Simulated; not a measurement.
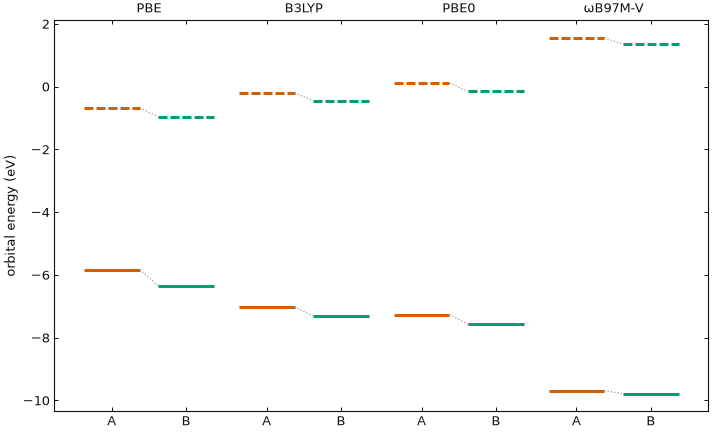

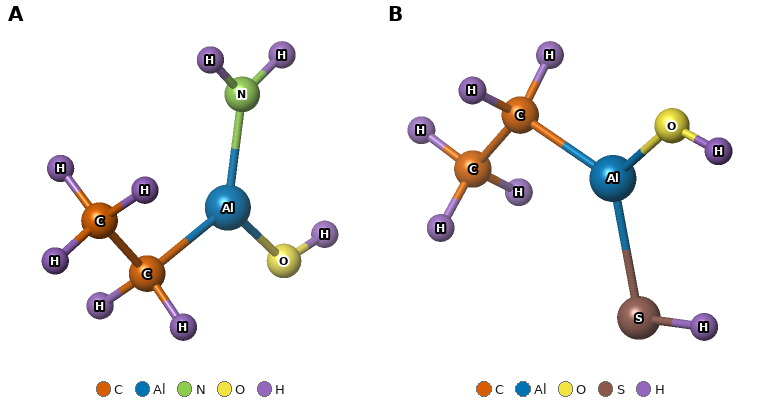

One change: A, C₂H₈AlNO (SMILES C[CH2][Al]([NH2])[OH]), becomes B, C₂H₇AlOS (SMILES C[CH2][Al]([OH])[SH]). NH₂ on Al is replaced by SH. HOMO (solid) and LUMO (dashed) computed in def2-TZVPP at PBE0-D4/def2-TZVP geometries, both minima by their frequencies, gas phase. Empty levels above zero depend strongly on the basis.

What does the change do to HOMO and LUMO?

PBE: the HOMO falls by 0.51 eV, the LUMO falls by 0.27 eV, and the separation goes from 5.15 to 5.39 eV. B3LYP: the HOMO falls by 0.29 eV, the LUMO falls by 0.25 eV, and the separation goes from 6.82 to 6.86 eV. PBE0: the HOMO falls by 0.31 eV, the LUMO falls by 0.27 eV, and the separation goes from 7.38 to 7.43 eV. ωB97M-V: the HOMO falls by 0.09 eV, the LUMO falls by 0.20 eV, and the separation goes from 11.24 to 11.13 eV.

Do the functionals agree on the effect?

They agree on the direction for both levels; the HOMO shift lies between −0.51 and −0.09 eV and the LUMO shift between −0.27 and −0.20 eV, while the separations themselves differ by up to 6.1 eV between functionals.

Note: one conformer of each flexible molecule.
